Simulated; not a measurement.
Frequency calculation, with input and output: C$_{2}$H$_{3}$ClO

C$_{2}$H$_{3}$ClO, SMILES CC(=O)Cl, computed with HF/STO-3G, RHF.

The geometry was optimised with HF/STO-3G. Figures and captions count atoms from 1; the log counts them from 0 in places.

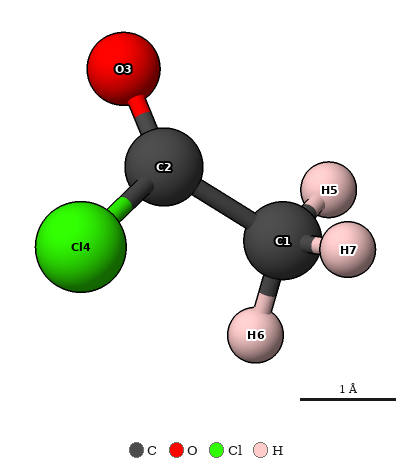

Figure 1. The structure (ball-and-stick view, seen at a tilt; atoms are numbered from 1 in the order of the input).

Input:
```yaml
crystal:
  periodic: [false, false, false]
  atoms:
    - {symbol: C, position_ang: [0.143357, 0.692491, 0.107129]}
    - {symbol: C, position_ang: [0.016436, -0.836266, 0.021272]}
    - {symbol: O, position_ang: [0.691071, -1.667168, 0.565225]}
    - {symbol: Cl, position_ang: [-1.363557, -1.343682, -1.069968]}
    - {symbol: H, position_ang: [0.971555, 0.944337, 0.763891]}
    - {symbol: H, position_ang: [-0.780010, 1.112057, 0.497809]}
    - {symbol: H, position_ang: [0.321158, 1.098240, -0.885367]}
basis:
  gaussian:
    orbitals: STO-3G
hamiltonian:
  xc: hf
phonons:
  temperatures: {t_min: 298.15, t_max: 298.15, t_step: 1}
```

Hardware: 1 thread of Arm Neoverse V2, 24 GiB of memory available, shared host.

Run as:
```bash
dft run in.yaml --threads 1 --pin off --max-ram 3480MiB --events-out events.jsonl --progress --plain --runs-dir runs
```

Log:
```
Functional definition: HF
  name "HF"
  exchange = exact_x
  correlation = 0
386 factors; integrals over basis functions are off by at most 9.3e-6 eV
mean field evaluation 1: about -16456.9456 eV, gradient 3.8e1 eV
mean field evaluation 2: about -16457.0403 eV, gradient 3.8e1 eV
mean field evaluation 4: about -16461.9073 eV, gradient 2.8e0 eV
mean field evaluation 8: about -16461.9911 eV, gradient 3.4e-5 eV
mean field -16461.98733450 eV, -604.9668762071 hartree, gradient 4.5e-5 eV, S^2 0.000000; 0 other end points of the search recorded, 0 dependent functions left out
the calculation of the forces begins
reference -16461.98733450 eV, -604.9668762071 hartree; 20, 20 occupied and 7, 7 virtual orbitals, 386 factors
these checks for a lower state are left out or cut short: stability, starts, cluster_reference, orbital_swaps, neighbouring_geometries, increment
386 factors; integrals over basis functions are off by at most 9.3e-6 eV
mean field evaluation 16: about -16461.9871 eV, gradient 2.9e-4 eV
mean field -16461.98707772 eV, -604.9668667705 hartree, gradient 2.8e-6 eV, S^2 0.000000; 0 other end points of the search recorded, 0 dependent functions left out
[... from here on the field's lines of each further geometry are left out, up to the last ...]
the calculation of the forces begins
reference -16461.98720865 eV, -604.9668715822 hartree; 20, 20 occupied and 7, 7 virtual orbitals, 386 factors
these checks for a lower state are left out or cut short: stability, starts, cluster_reference, orbital_swaps, neighbouring_geometries, increment
386 factors; integrals over basis functions are off by at most 9.3e-6 eV
mean field -16461.98720925 eV, -604.9668716044 hartree, gradient 2.8e-6 eV, S^2 0.000000; 0 other end points of the search recorded, 0 dependent functions left out
the calculation of the forces begins
reference -16461.98720925 eV, -604.9668716044 hartree; 20, 20 occupied and 7, 7 virtual orbitals, 386 factors
Total energy: -16461.98733450 eV, -604.9668762071 hartree
Atom 0 at     0.143357     0.692491     0.107129 Å, force     0.000232     0.000004    -0.000170 eV/Å
Atom 1 at     0.016436    -0.836266     0.021272 Å, force     0.000022    -0.000023    -0.000004 eV/Å
Atom 2 at     0.691071    -1.667168     0.565225 Å, force    -0.000099     0.000013     0.000092 eV/Å
Atom 3 at    -1.363557    -1.343682    -1.069968 Å, force     0.000051    -0.000038    -0.000073 eV/Å
Atom 4 at     0.971555     0.944337     0.763891 Å, force    -0.000068    -0.000030     0.000013 eV/Å
Atom 5 at    -0.780010     1.112057     0.497809 Å, force     0.000078     0.000028     0.000095 eV/Å
Atom 6 at     0.321158     1.098240    -0.885367 Å, force    -0.000216     0.000046     0.000046 eV/Å
Dipole moment:     0.217843     0.504051     0.168098 e Å
Vibrations: 152.22 348.69 505.36 544.73 727.26 1140.41 1226.92 1306.51 1682.20 1774.44 1779.31 2149.23 3573.06 3754.60 3764.83 cm⁻¹, zero-point energy 1.514452 eV
```

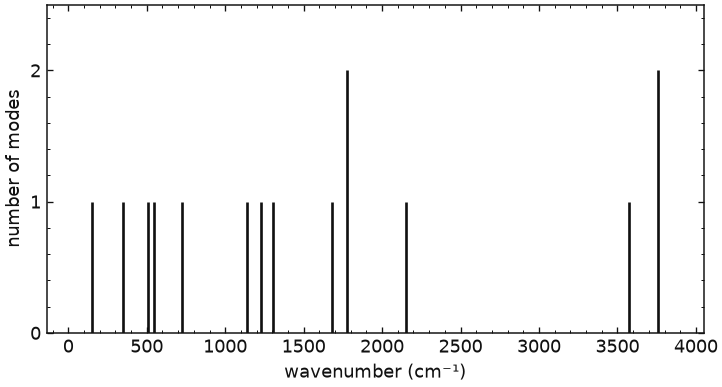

Figure 2. Harmonic vibrational wavenumbers from the force constants; neighbouring modes closer than 16 cm⁻¹ are counted in one stick. 15 modes from 152 to 3765 cm⁻¹, none imaginary.

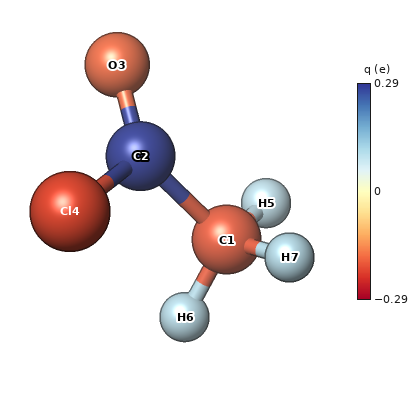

Figure 3. Mulliken charges, as the colour of each atom (ball-and-stick view, seen at a tilt; atoms are numbered from 1 in the order of the input). By element: C −0.19 to +0.28, O −0.18, Cl −0.21 and H +0.10 e.

Results in brief:

| quantity | value |
| --- | --- |
| outcome | converged |
| total energy | −604.966876 hartree |
| basis functions | 27 |
| largest force | 0.000 eV/Å |
| zero-point energy | 0.055655 hartree |
| dipole moment | 2.76 D |
| wavenumbers, lowest and highest | 152 and 3765 cm⁻¹ |
| wall time | 12 s |
| peak memory | 0.082 GiB |
